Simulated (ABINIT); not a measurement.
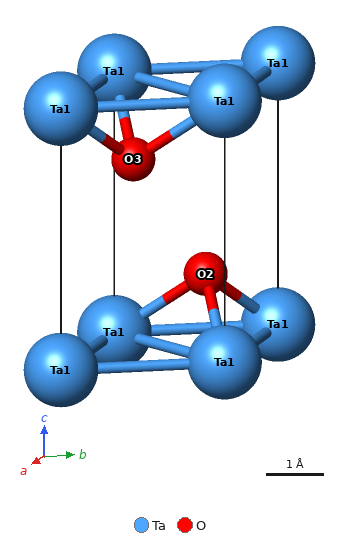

Fig. 1: The structure (ball-and-stick view of the cell of the calculation, seen slightly off an axis; atoms are numbered from 1 in the order of the input).

## Positron calculation, with input and output: TaO2 (part 1 of 2)

- system: TaO2 (3 atoms in the cell)
- method: Kohn-Sham DFT of a periodic cell, PW91, JTH PAW PBE v2.0, no spin polarisation (ABINIT 10.8.3)

The structure was built on a prototype by a generator; it need not be a known phase.

### Log
```
.Version 10.8.3 of ABINIT
 DATASET    1 : space group P-3 m 1 (#164); Bravais hP (primitive hexag.)
================================================================================
 Values of the parameters that define the memory need for DATASET  1.
     intxc =       0    ionmov =       0      iscf =      17    lmnmax =      18
     lnmax =       6     mgfft =      36  mpssoang =       3    mqgrid =    3001
     natom =       3  nloc_mem =       2    nspden =       1   nspinor =       1
    nsppol =       1      nsym =      12    n1xccc =       1    ntypat =       2
    occopt =       3   xclevel =       2
       mpw =        1002          nfft =       20736          nkpt =          28
 PAW method is used; the additional fine FFT grid is defined by:
   mgfftf=        54    nfftf =     55296
================================================================================
================================================================================

 DATASET    2 : space group P-3 m 1 (#164); Bravais hP (primitive hexag.)
================================================================================
 Values of the parameters that define the memory need for DATASET  2.
     intxc =       0    ionmov =       0      iscf =      17    lmnmax =      18
     lnmax =       6     mgfft =      36  mpssoang =       3    mqgrid =    3001
     natom =       3  nloc_mem =       2    nspden =       1   nspinor =       1
    nsppol =       1      nsym =      12    n1xccc =       1    ntypat =       2
    occopt =       2   xclevel =       2
       mpw =         495          nfft =       20736          nkpt =           1
 PAW method is used; the additional fine FFT grid is defined by:
   mgfftf=        54    nfftf =     55296
================================================================================
================================================================================

--------------------------------------------------------------------------------
------------- Echo of variables that govern the present computation ------------
--------------------------------------------------------------------------------
 -outvars: echo values of preprocessed input variables --------
            acell      1.0000000000E+00  1.0000000000E+00  1.0000000000E+00 Bohr
              amu      1.80947900E+02  1.59994000E+01
             ecut      1.90000000E+01 Hartree
           getden1          0
           getden2          1
              ixc     -109134
           jdtset        1    2
           kptopt1          1
           kptopt2          0
         kptrlatt        7    0    0      0    7    0      0    0    4
          kptrlen1     3.61579365E+01
          kptrlen2     3.00000000E+01
            natom           3
            nband1         17
            nband2          1
           ndtset           2
            ngfft          24      24      36
          ngfftdg          32      32      54
             nkpt1         28
             nkpt2          1
            nline1          4
            nline2         10
           nnsclo1          0
           nnsclo2          2
            nstep          80
             nsym          12
           ntypat           2
           occopt1          3
           occopt2          2
        optforces1          2
        optforces2          0
        optstress1          1
        optstress2          0
        pawecutdg      3.80000000E+01 Hartree
         positron1          0
         positron2          1
           prtden1          1
           prtden2          0
        prtebands           0
           prteig           0
            prtwf           0
            rprim      5.6034229156E+00  0.0000000000E+00  0.0000000000E+00
                      -2.8017114484E+00  4.8527065926E+00  0.0000000000E+00
                       0.0000000000E+00  0.0000000000E+00  9.0394841302E+00
           shiftk1     0.00000000E+00  0.00000000E+00  0.00000000E+00
           shiftk2     5.00000000E-01  5.00000000E-01  5.00000000E-01
          spgroup         164
           toldfe1     0.00000000E+00 Hartree
           toldfe2     1.00000000E-07 Hartree
           tolvrs1     1.00000000E-10
           tolvrs2     0.00000000E+00
           tsmear1     1.83746611E-03 Hartree
           tsmear2     1.00000000E-02 Hartree
            typat      1  2  2
           useylm           1
           xangst      0.0000000000E+00  0.0000000000E+00  0.0000000000E+00
                       3.3161772489E-09  1.7119611588E+00  1.2054392272E+00
                       1.4826018556E+00  8.5598057942E-01  3.5780497696E+00
            xcart      0.0000000000E+00  0.0000000000E+00  0.0000000000E+00
                       6.2666667854E-09  3.2351377284E+00  2.2779500008E+00
                       2.8017114609E+00  1.6175688642E+00  6.7615341294E+00
             xred      0.0000000000E+00  0.0000000000E+00  0.0000000000E+00
                       3.3333333333E-01  6.6666666667E-01  2.5200000000E-01
                       6.6666666667E-01  3.3333333333E-01  7.4800000000E-01
            znucl       73.00000    8.00000

================================================================================

 chkinp: Checking input parameters for consistency, jdtset=   1.

 chkinp: Checking input parameters for consistency, jdtset=   2.

================================================================================
== DATASET  1 ==================================================================

--- !DatasetInfo
iteration_state: {dtset: 1, }
dimensions: {natom: 3, nkpt: 28, mband: 17, nsppol: 1, nspinor: 1, nspden: 1, mpw: 1002, }
cutoff_energies: {ecut:  19.0, pawecutdg:  38.0, }
electrons: {nelect:   2.50000000E+01, charge:   0.00000000E+00, occopt:   3.00000000E+00, tsmear:   1.83746611E-03, }
meta: {optdriver: 0, ionmov: 0, optcell: 0, iscf: 17, paral_kgb: 0, }
...

 Real(R)+Recip(G) space primitive vectors, cartesian coordinates (Bohr,Bohr^-1):
 R(1)=  5.6034229  0.0000000  0.0000000  G(1)=  0.1784623  0.1030353  0.0000000
 R(2)= -2.8017114  4.8527066  0.0000000  G(2)=  0.0000000  0.2060706  0.0000000
 R(3)=  0.0000000  0.0000000  9.0394841  G(3)=  0.0000000  0.0000000  0.1106258
 Unit cell volume ucvol=  2.4579955E+02 bohr^3
 Angles (23,13,12)=  9.00000000E+01  9.00000000E+01  1.20000000E+02 degrees

 Coarse grid specifications (used for wave-functions):

 getcut: wavevector=  0.0000  0.0000  0.0000  ngfft=  24  24  36
         ecut(hartree)=     19.000   => boxcut(ratio)=   2.02963

 Fine grid specifications (used for densities):

 getcut: wavevector=  0.0000  0.0000  0.0000  ngfft=  32  32  54
         ecut(hartree)=     38.000   => boxcut(ratio)=   2.05797

--- Pseudopotential description ------------------------------------------------
- pspini: atom type   1  psp file is ./Ta.GGA_PBE-JTH.xml
 Pseudopotential format is: paw10
 basis_size (lnmax)=  6 (lmn_size= 18), orbitals=   0   0   1   1   2   2
 Spheres core radius: rc_sph= 2.41973345
 Shapefunction is SIN type: shapef(r)=[sin(pi*r/rshp)/(pi*r/rshp)]**2
 Radius for shape functions =  2.11065461
 Compensation charge density is not taken into account in XC energy/potential

- pspini: atom type   2  psp file is ./O.GGA_PBE-JTH.xml
 Pseudopotential format is: paw10
 basis_size (lnmax)=  4 (lmn_size=  8), orbitals=   0   0   1   1
 Spheres core radius: rc_sph= 1.41465230
 Shapefunction is SIN type: shapef(r)=[sin(pi*r/rshp)/(pi*r/rshp)]**2
 Radius for shape functions =  1.20231231
 Compensation charge density is not taken into account in XC energy/potential

   2.15232340E+03                                ecore*ucvol(ha*bohr**3)
--------------------------------------------------------------------------------

================================================================================

--- !BeginCycle
iteration_state: {dtset: 1, }
solver: {iscf: 17, nstep: 80, nline: 4, wfoptalg: 10, }
tolerances: {tolvrs: 1.00E-10, }
...

     iter   Etot(hartree)      deltaE(h)  residm     nres2
 ETOT  1  -89.276614808709    -8.928E+01 1.103E+01 4.846E+00
 ETOT  2  -91.525726827551    -2.249E+00 7.722E-02 1.106E+01
 ETOT  3  -91.508325836458     1.740E-02 4.126E-02 5.690E+00
 ETOT  4  -91.490276602111     1.805E-02 1.363E-02 7.389E-01
 ETOT  5  -91.490078040529     1.986E-04 2.270E-02 6.850E-02
 ETOT  6  -91.490278589946    -2.005E-04 3.905E-03 6.713E-03
 ETOT  7  -91.490299098079    -2.051E-05 8.795E-03 7.437E-04
 ETOT  8  -91.490307310847    -8.213E-06 1.796E-03 2.241E-04
 ETOT  9  -91.490306374836     9.360E-07 2.212E-03 2.297E-05
 ETOT 10  -91.490306473273    -9.844E-08 9.751E-04 1.124E-05
 ETOT 11  -91.490306459025     1.425E-08 6.510E-04 2.362E-07
 ETOT 12  -91.490306464894    -5.869E-09 6.993E-04 1.351E-07
 ETOT 13  -91.490306464634     2.598E-10 4.109E-04 3.347E-08
 ETOT 14  -91.490306464558     7.620E-11 4.124E-04 4.392E-10
 ETOT 15  -91.490306464561    -2.430E-12 2.364E-04 7.144E-11

 At SCF step   15       nres2   =  7.14E-11 < tolvrs=  1.00E-10 =>converged.

 Cartesian components of stress tensor (hartree/bohr^3)
  sigma(1 1)= -1.65467871E-04  sigma(3 2)=  0.00000000E+00
  sigma(2 2)= -1.65467865E-04  sigma(3 1)=  0.00000000E+00
  sigma(3 3)=  2.63904831E-04  sigma(2 1)= -6.86858551E-11

--- !ResultsGS
iteration_state: {dtset: 1, }
comment   : Summary of ground state results
lattice_vectors:
- [  5.6034229,   0.0000000,   0.0000000, ]
- [ -2.8017114,   4.8527066,   0.0000000, ]
- [  0.0000000,   0.0000000,   9.0394841, ]
lattice_lengths: [   5.60342,    5.60342,    9.03948, ]
lattice_angles: [ 90.000,  90.000, 120.000, ] # degrees, (23, 13, 12)
lattice_volume:   2.4579955E+02
convergence: {deltae: -2.430E-12, res2:  7.144E-11, residm:  2.364E-04, diffor: null, }
etotal    :  -9.14903065E+01
entropy   :   0.00000000E+00
fermie    :   9.92679312E-02
cartesian_stress_tensor: # hartree/bohr^3
- [ -1.65467871E-04,  -6.86858551E-11,   0.00000000E+00, ]
- [ -6.86858551E-11,  -1.65467865E-04,   0.00000000E+00, ]
- [  0.00000000E+00,   0.00000000E+00,   2.63904831E-04, ]
pressure_GPa:   6.5737E-01
xred      :
- [  0.0000E+00,   0.0000E+00,   0.0000E+00, Ta]
- [  3.3333E-01,   6.6667E-01,   2.5200E-01,  O]
- [  6.6667E-01,   3.3333E-01,   7.4800E-01,  O]
cartesian_forces: # hartree/bohr
- [ -0.00000000E+00,   3.78794618E-26,  -0.00000000E+00, ]
- [  2.46034321E-26,  -3.31445291E-26,  -2.23713378E-02, ]
- [ -2.46034321E-26,  -4.73493267E-27,   2.23713378E-02, ]
force_length_stats: {min:   3.78794618E-26, max:   2.23713378E-02, mean:   1.49142252E-02, }
...

 Integrated electronic density in atomic spheres:
 ------------------------------------------------
 Atom  Sphere_radius  Integrated_density
    1        2.41973         10.66705691
    2        1.41465          4.55375613
    3        1.41465          4.55375613

================================================================================

 ----iterations are completed or convergence reached----

 Mean square residual over all n,k,spin=   70.038E-08; max=  23.643E-05
 reduced coordinates (array xred) for    3 atoms
       0.000000000000      0.000000000000      0.000000000000
       0.333333333333      0.666666666667      0.252000000000
       0.666666666667      0.333333333333      0.748000000000
 rms dE/dt=  9.5330E-02; max dE/dt=  2.0223E-01; dE/dt below (all hartree)
    1       0.000000000000      0.000000000000      0.000000000000
    2      -0.000000000000      0.000000000000      0.202225353373
    3       0.000000000000      0.000000000000     -0.202225353373

 cartesian coordinates (angstrom) at end:
    1      0.00000000000000     0.00000000000000     0.00000000000000
    2      0.00000000331618     1.71196115884036     1.20543922718755
    3      1.48260185564586     0.85598057942018     3.57804976958844

 cartesian forces (hartree/bohr) at end:
    1     -0.00000000000000     0.00000000000000    -0.00000000000000
    2      0.00000000000000    -0.00000000000000    -0.02237133783971
    3     -0.00000000000000    -0.00000000000000     0.02237133783971
 frms,max,avg= 1.0545950E-02 2.2371338E-02   0.000E+00  0.000E+00  0.000E+00 h/b

 cartesian forces (eV/Angstrom) at end:
    1     -0.00000000000000     0.00000000000000    -0.00000000000000
    2      0.00000000000000    -0.00000000000000    -1.15038044470964
    3     -0.00000000000000    -0.00000000000000     1.15038044470964
 frms,max,avg= 5.4229454E-01 1.1503804E+00   0.000E+00  0.000E+00  0.000E+00 e/A
 length scales=  1.000000000000  1.000000000000  1.000000000000 bohr
              =  0.529177210544  0.529177210544  0.529177210544 angstroms
 Fermi (or HOMO) energy (hartree) =   0.09927   Average Vxc (hartree)=  -0.41017
 Eigenvalues (hartree) for nkpt=  28  k points:
 kpt#   1, nband= 17, wtk=  0.00510, kpt=  0.0000  0.0000  0.0000 (reduced coord)
  -2.46226   -1.23136   -1.21744   -1.21744   -0.66374   -0.59426   -0.20041   -0.13536
  -0.13536   -0.02582   -0.02582   -0.01953    0.11880    0.11880    0.14379    0.21238
   0.28438
      occupation numbers for kpt#   1
   2.00000    2.00000    2.00000    2.00000    2.00000    2.00000    2.00000    2.00000
   2.00000    2.00000    2.00000    2.00000    0.00005    0.00005    0.00000    0.00000
   0.00000
 prteigrs : prtvol=0 or 1, do not print more k-points.
```

Command: `abinit run.abi > log 2>&1`.
